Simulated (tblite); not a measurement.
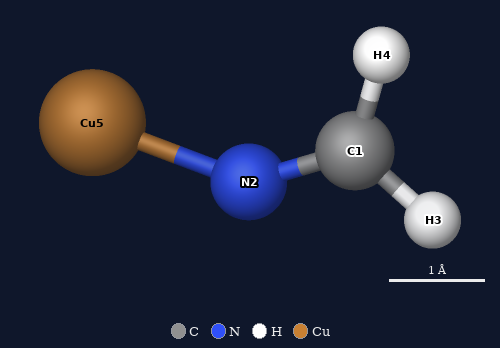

Figure 1. The structure (ball-and-stick view, seen at a tilt; atoms are numbered from 1 in the order of the input). Sticks mark near contacts.

# Run report: CH2CuN, frequency calculation

The run: frequency calculation of CH2CuN. Method and program: GFN2-xTB harmonic vibrations, gas phase (tblite 0.8.0).

## Input file
```
{"job": {"kind": "ir", "xc": "GFN2-xTB", "basis": "xTB"}, "charge": 0, "multiplicity": 1}
C     -0.288669     0.094755    -0.055164
N      0.329594    -0.501662     0.837835
H     -0.821314    -0.468428    -0.831792
H     -0.366554     1.194285    -0.160695
Cu     1.330818    -0.242006     2.294906
```

The first line tells a small driver script what to run in tblite; the rest is the geometry in Å.

Launched with:
```bash
OMP_NUM_THREADS=1 python <driver script> task.json out
```

## The program's output
```
mode    cm-1     km/mol
  1     177.4     43.46
  2     318.6     32.45
  3     414.5     32.58
  4    1001.3      2.55
  5    1150.6     24.57
  6    1484.1      9.23
  7    1789.5    128.03
  8    2674.8    180.25
  9    2835.9    133.83
ZPE 70.859  H(298)-E 84.329  G(298)-E 1.160 kJ/mol  S 278.95 J/(mol K)
```

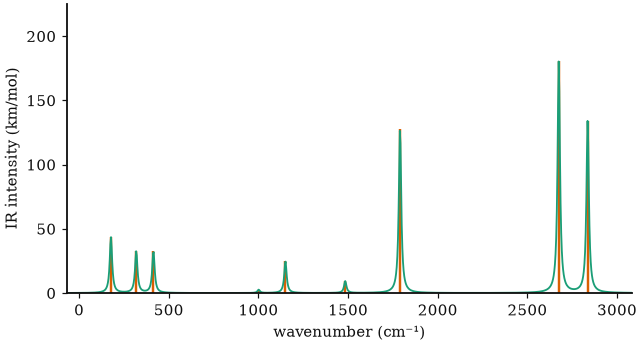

Figure 2. Harmonic infrared spectrum, unscaled: sticks (degenerate modes added up, dark ones marked on the axis) with a Lorentzian envelope of 16 cm⁻¹ full width, scaled to the tallest stick. 9 modes from 177 to 2836 cm⁻¹, none imaginary. The strongest line is at 2675 cm⁻¹ (180 km/mol). All modes, in cm⁻¹ (km/mol): 177 (43), 319 (32), 414 (33), 1001 (2.5), 1151 (25), 1484 (9.2), 1790 (128), 2675 (180), 2836 (134).

## Summary

```csv
quantity,value
outcome,converged
total energy,−268.9192 eV
zero-point energy,16.9360 kcal/mol
hardware,"1 CPU thread, shared host"
peak memory,0.3 GiB
```

Cost: the GFN2-xTB harmonic vibrations run behind this (5 atoms in its input) took 0.1 s (wall time) on one thread of Arm Neoverse V1. The machine was shared with other jobs, which can slow a run.
